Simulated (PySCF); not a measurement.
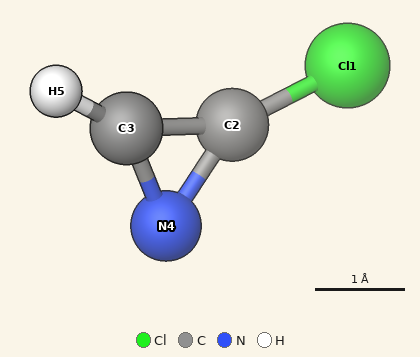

*The structure (ball-and-stick view, seen at a tilt; atoms are numbered from 1 in the order of the input).*

# Run report: C₂HClN (charge +1), excited-state calculation

The run: excited-state calculation of C₂HClN, charge +1. Method and program: EOM-CCSD/MINAO, RHF (PySCF 2.14.0).

The geometry comes from this level: GFN2-xTB.

**Input (run.py)**
```python
import numpy
from pyscf import gto, scf, cc

molecule = gto.M(
    atom=[
    ('Cl', (-1.928760, -0.928650, -0.297870)),
    ('C', (-0.584980, -0.101230, -0.145870)),
    ('C', (0.747360, 0.109270, 0.192330)),
    ('N', (0.053460, 1.097700, -0.321610)),
    ('H', (1.712910, -0.177090, 0.573020)),
],
    verbose=3,
    charge=1,
    basis='minao',
    max_memory=1860,
)

myscf = scf.RHF(molecule)
myscf.kernel()

mycc = cc.CCSD(myscf, frozen=8)
mycc.kernel()
e_final = mycc.e_tot
print('E = %.10f Eh' % e_final)

e, vec = mycc.eomee_ccsd_singlet(nroots=8)
roots = numpy.atleast_1d(e) * 27.211386
print('EOM-EE-CCSD roots (eV)')
for i, w in enumerate(roots, 1):
    print('%3d %10.4f' % (i, w))
```

Run as:
```bash
OMP_NUM_THREADS=1 python run.py
```

**Log**
```
converged SCF energy = -589.419332524525
E(CCSD) = -589.6212074798174  E_corr = -0.2018749552929018
E = -589.6212074798 Eh
EOM-EE-CCSD roots (eV)
  1     3.9158
  2     4.3929
  3     6.3715
  4     6.8270
  5     7.3175
  6     7.3927
  7     8.6436
  8     9.0539
```

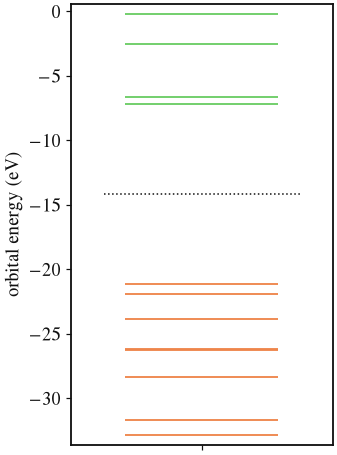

*Orbital energies near the frontier (SCF reference); the dotted line parts filled from empty levels, and levels within 0.02 eV of each other stand side by side.*

Highest filled −21.14 eV, lowest empty −7.20 eV, 13.94 eV apart.

**Summary**

```csv
quantity,value
outcome,converged
total energy,−589.621207 hartree
SCF energy,−589.419333 hartree
correlation energy,−0.201875 hartree
basis functions,25
T1 diagnostic,0.015
HOMO of the SCF reference,−21.14 eV
LUMO of the SCF reference,−7.20 eV
hardware,"1 thread of Arm Neoverse V2, 24 GiB of memory available, shared host"
wall time,1.3 s
peak memory,0.11 GiB
```
